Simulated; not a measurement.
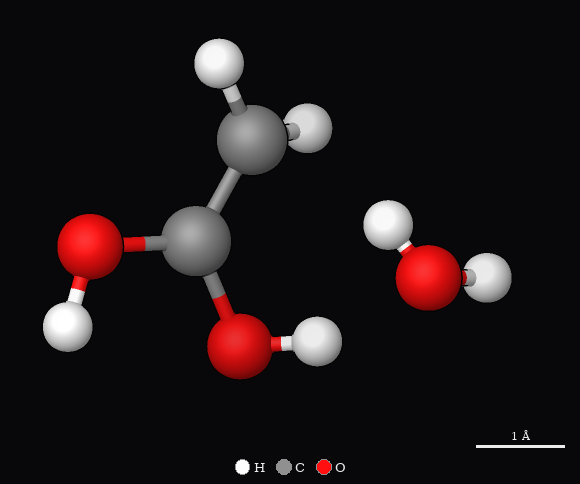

Starting structure of C2H6O3 (started from a transition state, displaced along its imaginary mode). Style: ball-and-stick. Shown face on.

The calculation used RKS PBE0-D4/def2-TZVP.

The input:
```yaml
crystal:
  periodic: [false, false, false]
  atoms:
    - {symbol: H, position_ang: [0.974683, -0.054561, 0.978133]}
    - {symbol: C, position_ang: [0.434991, 0.890468, -0.588751]}
    - {symbol: C, position_ang: [-0.683732, 0.181574, -0.508821]}
    - {symbol: O, position_ang: [-1.874152, 0.744723, -0.735364]}
    - {symbol: O, position_ang: [-0.752577, -1.118265, -0.141857]}
    - {symbol: H, position_ang: [-0.094723, -1.226535, 0.461894]}
    - {symbol: O, position_ang: [1.030061, -0.664989, 1.427817]}
    - {symbol: H, position_ang: [0.390978, 1.952920, -0.684782]}
    - {symbol: H, position_ang: [1.330245, 0.373055, -0.955895]}
    - {symbol: H, position_ang: [-2.577140, 0.131868, -0.503664]}
    - {symbol: H, position_ang: [1.821265, -1.210158, 1.251190]}
basis:
  gaussian: {orbitals: def2-TZVP}
hamiltonian: {xc: pbe0, dispersion: d4}
relax: {f_tol: 0.005, max_steps: 200}
```

Command:
```bash
dft run in.yaml --threads 4 --pin off --events-out ev --progress --plain --max-ram 9574MiB
```

### Predict the outcome.

The energy falls by 252.9 kJ/mol in 15 accepted moves (18 points after the start). Largest force component: 19 eV/Å at the start, 0.0047 eV/Å at the end. The line search rejected the trial steps at points 5, 8, 11 of the run, counted from 0. H1 moves most after the best rigid fit: 0.54 Å. Largest moves by element: H 0.54 Å, O 0.43 Å, C 0.23 Å. Near-neighbour distances that change, for instance: H1–O7 0.760 → 0.965 Å, O5–H6 0.899 → 0.979 Å, C2–H9 1.097 → 1.079 Å, O7–H11 0.977 → 0.960 Å. Bond angles that change, for instance: H1–O7–H11 113.6° → 105.9°, C3–O5–H6 105.1° → 109.3°, C3–C2–H9 117.1° → 120.5°.

Final geometry:

```xyz
11

H     1.2324   -0.0819    1.4556
C     0.3291    0.9737   -0.7800
C    -0.7959    0.2714   -0.6019
O    -2.0062    0.7985   -0.8367
O    -0.8895   -1.0022   -0.1947
H    -0.0877   -1.2387    0.3142
O     1.2051   -1.0430    1.5425
H     0.2709    2.0060   -1.0879
H     1.2911    0.4856   -0.7433
H    -2.6599    0.1741   -0.5027
H     2.1106   -1.3435    1.4347
```

The end point in the same view:

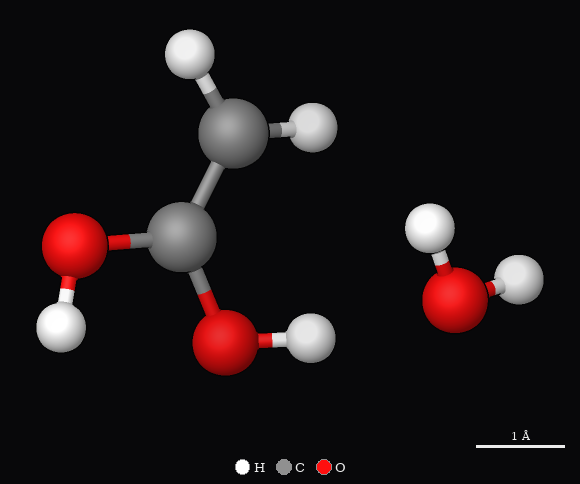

The PBE0-D4/def2-TZVP run behind this (11 atoms in its input) needed 60 s of wall time on 4 threads of Intel Xeon Platinum 8259CL. The host was shared with other jobs. The program was a development build.
